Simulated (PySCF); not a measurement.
# Ge2NH7: NMR shifts, electronic excitations and K edges in gas and solvents, part 2 of 2

PySCF 2.14.0. Atoms count from 0. The steps go on from the part before.

**5. Ultraviolet spectrum: B3LYP/def2-SVPD**

What the job is given:

```
{"job": {"kind": "uv", "xc": "B3LYP", "basis": "def2-SVPD", "dynamic": true, "nstates": 6, "ntriplets": 0}, "charge": 0, "multiplicity": 1}
Ge    -1.629151    -0.423274    -0.401689
N      0.061648     0.274649    -0.271890
Ge     1.641457    -0.638324    -0.453042
H     -1.596439    -1.462419    -1.536215
H     -2.598205     0.727859    -0.733002
H     -2.105806    -1.115394     0.898080
H      0.127384     1.153244     0.233288
H      1.443087    -1.652265    -1.593456
H      2.056107    -1.400014     0.828924
H      2.743439     0.380126    -0.802555
```

Method: TDDFT B3LYP/def2-SVPD, vertical, gas phase, core orbitals frozen in the response.

What it wrote:

```text
coarse grid: 37256 points
cycle   1  E = -4212.4281981980  dE = -1.221e+00  |g| = 7.245e-01  |ddm| = 3.608e+00
cycle   2  E = -4212.2902400215  dE =  1.380e-01  |g| = 1.081e+00  |ddm| = 1.618e+00
cycle   3  E = -4212.4930321342  dE = -2.028e-01  |g| = 1.930e-01  |ddm| = 1.146e+00
cycle   4  E = -4212.5010989340  dE = -8.067e-03  |g| = 1.631e-02  |ddm| = 2.031e-01
cycle   5  E = -4212.5011343235  dE = -3.539e-05  |g| = 3.849e-03  |ddm| = 2.754e-02
cycle   6  E = -4212.5011396056  dE = -5.282e-06  |g| = 7.081e-04  |ddm| = 6.478e-03
final grid: 74672 points
cycle   7  E = -4212.5010948499  dE = -7.321e-08  |g| = 6.340e-04  |ddm| = 3.559e-03
cycle   8  E = -4212.5010948122  dE =  3.774e-08  |g| = 7.908e-04  |ddm| = 1.882e-03
cycle   9  E = -4212.5010949674  dE = -1.552e-07  |g| = 2.067e-04  |ddm| = 1.006e-03
cycle  10  E = -4212.5010949781  dE = -1.073e-08  |g| = 1.716e-05  |ddm| = 2.212e-04
cycle  11  E = -4212.5010949781  dE = -2.638e-11  |g| = 1.955e-06  |ddm| = 1.785e-05
converged SCF energy = -4212.5010949781

Static polarisability (au): isotropic 72.543, principal 65.176 66.673 85.780

Singlet excitations
state   eV       nm        f      main configurations
  1   5.4063    229.3   0.00350   H->L 0.99
  2   6.0289    205.6   0.03384   H->L+1 0.98
  3   6.4409    192.5   0.00245   H->L+2 0.98
  4   6.5657    188.8   0.00388   H->L+3 0.97
  5   7.0498    175.9   0.02554   H->L+4 0.96
  6   7.2238    171.6   0.00894   H->L+5 0.94
```

Wall time 16 s (1 thread of Arm Neoverse V1, shared host); peak memory 0.72 GiB.

The orbitals next to the gap, with their largest atomic shares:

```
orbital     eV                        atoms
 HOMO−3  -9.33  Ge2 19 %, Ge0 19 %, H7 15 %
 HOMO−2  -9.20  Ge0 22 %, Ge2 21 %, H5 15 %
 HOMO−1  -9.06  Ge2 21 %, Ge0 21 %, H9 18 %
   HOMO  -6.83  N1 59 %, Ge2 10 %, Ge0 10 %
   LUMO  -0.36  Ge0 24 %, Ge2 24 %, N1 11 %
 LUMO+1   0.07  Ge0 24 %, Ge2 24 %, H9 10 %
 LUMO+2   0.48   Ge2 26 %, Ge0 26 %, H8 7 %
```

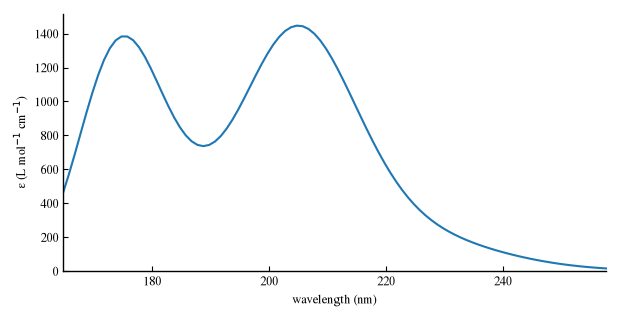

Absorption spectrum: each of the 6 states is a Gaussian band of 0.4 eV half-width at 1/e. Beyond the last state computed it falls off for lack of states.

Further results of this job:

```
           property  computed
  dipole moment (D)      0.60
polarisability (Å³)     10.75
 HOMO–LUMO gap (eV)      6.47
      −ε(HOMO) (eV)      6.83
C6 with itself (au)      1784
```

**6. Ultraviolet spectrum: B3LYP/def2-SVPD in cyclohexane**

The job, as its differences from that of step 5:

```diff
@@ -1,2 +1,2 @@
-{"job": {"kind": "uv", "xc": "B3LYP", "basis": "def2-SVPD", "dynamic": true, "nstates": 6, "ntriplets": 0}, "charge": 0, "multiplicity": 1}
+{"job": {"kind": "uv", "xc": "B3LYP", "basis": "def2-SVPD", "solvent": "cyclohexane", "nstates": 6, "ntriplets": 0}, "charge": 0, "multiplicity": 1}
 Ge    -1.629151    -0.423274    -0.401689
```

With the program's defaults for keys left out, this is: TDDFT B3LYP/def2-SVPD, vertical, IEF-PCM cyclohexane (non-equilibrium linear response), core orbitals frozen in the response.

What it wrote:

```text
coarse grid: 37256 points
cycle   1  E = -4212.4297166103  dE = -1.222e+00  |g| = 7.229e-01  |ddm| = 3.609e+00
cycle   2  E = -4212.2950268396  dE =  1.347e-01  |g| = 1.073e+00  |ddm| = 1.660e+00
cycle   3  E = -4212.4945030374  dE = -1.995e-01  |g| = 1.878e-01  |ddm| = 1.162e+00
cycle   4  E = -4212.5020147394  dE = -7.512e-03  |g| = 1.578e-02  |ddm| = 1.982e-01
cycle   5  E = -4212.5020489375  dE = -3.420e-05  |g| = 3.120e-03  |ddm| = 2.676e-02
cycle   6  E = -4212.5020522850  dE = -3.347e-06  |g| = 5.203e-04  |ddm| = 5.680e-03
final grid: 74672 points
cycle   7  E = -4212.5020075119  dE = -5.256e-08  |g| = 4.711e-04  |ddm| = 3.352e-03
cycle   8  E = -4212.5020074613  dE =  5.068e-08  |g| = 6.859e-04  |ddm| = 1.478e-03
cycle   9  E = -4212.5020075695  dE = -1.083e-07  |g| = 1.328e-04  |ddm| = 8.188e-04
cycle  10  E = -4212.5020075740  dE = -4.437e-09  |g| = 1.749e-05  |ddm| = 1.506e-04
cycle  11  E = -4212.5020075740  dE =  4.547e-12  |g| = 1.331e-06  |ddm| = 1.655e-05
converged SCF energy = -4212.5020075740

Static polarisability (au): isotropic 81.525, principal 73.770 75.628 95.177

Singlet excitations
state   eV       nm        f      main configurations
  1   5.4246    228.6   0.00420   H->L 0.99
  2   6.0031    206.5   0.04747   H->L+1 0.98
  3   6.4226    193.0   0.00461   H->L+2 0.99
  4   6.5544    189.2   0.00540   H->L+3 0.98
  5   7.0526    175.8   0.04017   H->L+4 0.97
  6   7.2272    171.6   0.01075   H->L+5 0.96
```

It took 13 s on 1 thread of Arm Neoverse V1, shared host; peak memory 0.75 GiB.

Key values: HOMO -6.77 eV, LUMO -0.27 eV; lowest singlet 5.42 eV.

**7. TDDFT and polarisability: B3LYP/def2-SVPD in dichloromethane**

The job, as its differences from that of step 6:

```diff
@@ -1,2 +1,2 @@
-{"job": {"kind": "uv", "xc": "B3LYP", "basis": "def2-SVPD", "solvent": "cyclohexane", "nstates": 6, "ntriplets": 0}, "charge": 0, "multiplicity": 1}
+{"job": {"kind": "uv", "xc": "B3LYP", "basis": "def2-SVPD", "solvent": "dichloromethane", "nstates": 6, "ntriplets": 0}, "charge": 0, "multiplicity": 1}
 Ge    -1.629151    -0.423274    -0.401689
```

With the program's defaults for keys left out, this is: TDDFT B3LYP/def2-SVPD, vertical, IEF-PCM dichloromethane (non-equilibrium linear response), core orbitals frozen in the response.

What it wrote:

```text
coarse grid: 37256 points
cycle   1  E = -4212.4315207248  dE = -1.224e+00  |g| = 7.210e-01  |ddm| = 3.610e+00
cycle   2  E = -4212.3005723731  dE =  1.309e-01  |g| = 1.065e+00  |ddm| = 1.719e+00
cycle   3  E = -4212.4962176403  dE = -1.956e-01  |g| = 1.824e-01  |ddm| = 1.186e+00
cycle   4  E = -4212.5031914723  dE = -6.974e-03  |g| = 1.513e-02  |ddm| = 1.946e-01
cycle   5  E = -4212.5032229737  dE = -3.150e-05  |g| = 2.434e-03  |ddm| = 2.642e-02
cycle   6  E = -4212.5032249053  dE = -1.932e-06  |g| = 3.652e-04  |ddm| = 5.152e-03
final grid: 74672 points
cycle   7  E = -4212.5031801165  dE = -3.466e-08  |g| = 3.701e-04  |ddm| = 3.237e-03
cycle   8  E = -4212.5031800655  dE =  5.097e-08  |g| = 6.096e-04  |ddm| = 1.244e-03
cycle   9  E = -4212.5031801492  dE = -8.372e-08  |g| = 7.333e-05  |ddm| = 6.898e-04
cycle  10  E = -4212.5031801505  dE = -1.245e-09  |g| = 1.541e-05  |ddm| = 9.236e-05
cycle  11  E = -4212.5031801505  dE = -1.364e-11  |g| = 1.097e-06  |ddm| = 1.384e-05
converged SCF energy = -4212.5031801505

Static polarisability (au): isotropic 94.249, principal 86.987 89.497 106.264

Singlet excitations
state   eV       nm        f      main configurations
  1   5.4623    227.0   0.00376   H->L 0.99
  2   6.0042    206.5   0.04838   H->L+1 0.98
  3   6.4297    192.8   0.00572   H->L+2 0.99
  4   6.5649    188.9   0.00543   H->L+3 0.98
  5   7.0855    175.0   0.03905   H->L+4 0.97
  6   7.2402    171.2   0.00876   H->L+5 0.97
```

Run time: 13 s. Hardware: 1 thread of Arm Neoverse V1, shared host; peak memory 0.75 GiB.

Key values: HOMO -6.73 eV, LUMO -0.20 eV; lowest singlet 5.46 eV.

**8. Core excitations: BHandHLYP/def2-SVPD+aug-pcX-1+pcseg-1**

The job, as its differences from that of step 7:

```diff
@@ -1,2 +1,2 @@
-{"job": {"kind": "uv", "xc": "B3LYP", "basis": "def2-SVPD", "solvent": "dichloromethane", "nstates": 6, "ntriplets": 0}, "charge": 0, "multiplicity": 1}
+{"job": {"kind": "xas", "xc": "BHandHLYP", "basis": {"default": "aug-pcX-1", "H": "pcseg-1", "Ge": "def2-SVPD"}}, "charge": 0, "multiplicity": 1}
 Ge    -1.629151    -0.423274    -0.401689
```

With the program's defaults for keys left out, this is: core-valence-separated TDA BHandHLYP/aug-pcX-1 H:pcseg-1 Ge:def2-SVPD, K edges, non-relativistic, gas phase.

What it wrote:

```text
coarse grid: 37256 points
cycle   1  E = -4212.3114065137  dE = -1.320e+00  |g| = 5.123e-01  |ddm| = 3.040e+00
cycle   2  E = -4212.3021576289  dE =  9.249e-03  |g| = 5.614e-01  |ddm| = 8.451e-01
cycle   3  E = -4212.3528319105  dE = -5.067e-02  |g| = 6.448e-02  |ddm| = 4.628e-01
cycle   4  E = -4212.3536022390  dE = -7.703e-04  |g| = 2.557e-02  |ddm| = 7.851e-02
cycle   5  E = -4212.3537070353  dE = -1.048e-04  |g| = 1.731e-03  |ddm| = 2.028e-02
cycle   6  E = -4212.3537079157  dE = -8.805e-07  |g| = 3.085e-04  |ddm| = 3.312e-03
final grid: 74672 points
cycle   7  E = -4212.3536847392  dE = -3.046e-08  |g| = 1.933e-04  |ddm| = 1.159e-03
cycle   8  E = -4212.3536847389  dE =  3.201e-10  |g| = 2.206e-04  |ddm| = 3.530e-04
cycle   9  E = -4212.3536847489  dE = -1.005e-08  |g| = 2.664e-05  |ddm| = 1.840e-04
cycle  10  E = -4212.3536847491  dE = -1.728e-10  |g| = 3.537e-06  |ddm| = 2.863e-05
converged SCF energy = -4212.3536847491

N K edge
   eV          f      from atoms
  398.602   0.00324   N1
  399.723   0.02947   N1
  399.837   0.04380   N1
  400.549   0.00815   N1
  400.711   0.01197   N1
  401.099   0.00112   N1
  401.136   0.00721   N1
  401.702   0.00120   N1
```

Wall time 5.6 s (1 thread of Arm Neoverse V1, shared host); peak memory 0.63 GiB.

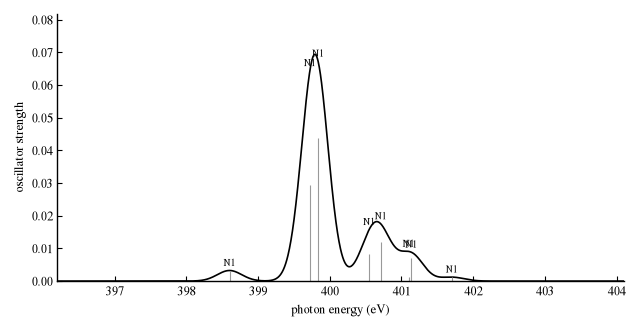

The N K edge. Lines are broadened to a width of 0.40 eV (Gaussian).

**9. Side by side: NMR shifts**

Shifts (ppm), means over like atoms, with basis size and wall time:

```
                             run    H3     H6   Ge0     N1  functions  time
    PBE0/pcSseg-1 in cyclohexane  4.74  -1.20  -127  -15.9        134  12 s
PBE0/pcSseg-1 in dichloromethane  4.71  -0.91  -128  -15.1        134  10 s
```

The continuum's effect on the ground state:

```
        solvent     ε  polarisation energy (Eh)  μ (D)
    cyclohexane  2.02                   -0.0010   0.70
dichloromethane  8.93                   -0.0024   0.80
```

**10. Run by run: electronic excitations**

Excitations and ground-state properties, with basis size and wall time:

```
                               run  lowest singlet (eV)  brightest (eV)      f  gap (eV)  α (Å³)  μ (D)  functions  time
                   B3LYP/def2-SVPD                 5.41            6.03  0.034      6.47   10.75   0.60        152  16 s
    B3LYP/def2-SVPD in cyclohexane                 5.42            6.00  0.047      6.50   12.08   0.68        152  13 s
B3LYP/def2-SVPD in dichloromethane                 5.46            6.00  0.048      6.53   13.97   0.79        152  13 s
```

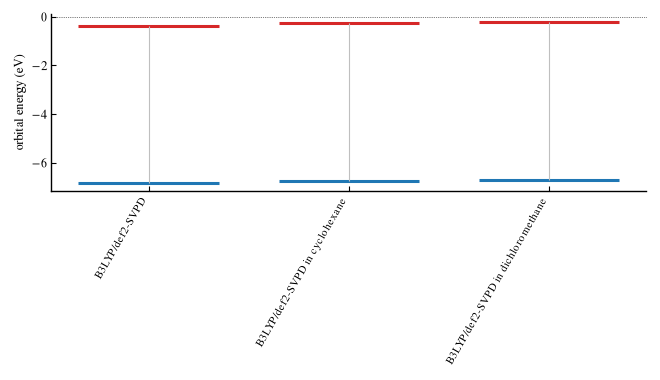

HOMO (blue) and LUMO (red) run by run.

The continuum's effect on the ground state:

```
        solvent     ε  polarisation energy (Eh)  μ (D)
    cyclohexane  2.02                   -0.0009   0.68
dichloromethane  8.93                   -0.0023   0.79
```

**11. What came out**

What follows sums up all 2 parts.

| quantity | value |
| --- | --- |
| point group | Cs |
| rotational constants (main isotopes) | 21.30, 1.17, 1.14 GHz |
| ¹H shifts against TMS (PBE0/pcSseg-1, cyclohexane, means over atoms taken as alike) | 4.74, -1.20 ppm |
| ⁷³Ge shifts against GeMe4 (PBE0/pcSseg-1, cyclohexane, means over atoms taken as alike) | -127 ppm |
| ¹⁵N shifts against NH3 (PBE0/pcSseg-1, cyclohexane) | -15.9 ppm |
| lowest singlet (B3LYP/def2-SVPD) | 5.41 eV (229 nm), f = 0.004 |
| brightest single state of those computed | state 2, 6.03 eV, f = 0.034 |
| N K edge | first line 398.60 eV, strongest 399.84 eV (f = 0.044) |
| range of the shift of N1 | -15.9 to -15.1 ppm |
| range of the lowest singlet | 5.41 to 5.46 eV |

**Reading.** The optimisation took 9 steps and gained 0.157 eV; among the close pairs (by a distance rule), Ge0–H3 changed most, from 1.479 to 1.539 Å. No frequency check was run at this level, so the end point may be a saddle. At PBE0/pcSseg-1: Shielding is most anisotropic at Ge0, Ge2 (span 328 ppm, paramagnetic term -1298 ppm). The first singlet state (HOMO→LUMO 0.99) lies at 5.41 eV and is weak; of the 6 states computed, the strongest absorption comes from state 2 at 6.03 eV. At the N edge the strongest single line lifts a 1s electron of N1 into several orbitals, led by LUMO+2 (weight 0.42), 1.2 eV above the first line. Absolute edge energies from this method are off by several eV; spacings are better. In ppm, N1 moves most: its shift spreads over 0.8 ppm, from -15.9 (PBE0/pcSseg-1 in cyclohexane) to -15.1 (PBE0/pcSseg-1 in dichloromethane). The continuum holds electrostatics alone: no hydrogen bonds to the solvent, and the gas-phase geometry is kept. The lowest singlet runs from 5.41 eV (B3LYP/def2-SVPD) to 5.46 eV (B3LYP/def2-SVPD in dichloromethane), while the orbital gap spans 6.47 to 6.53 eV. The lowest state need not be the same one in every run. Spin-orbit coupling is left out, which matters for shieldings and couplings at and beside the heavy atoms.
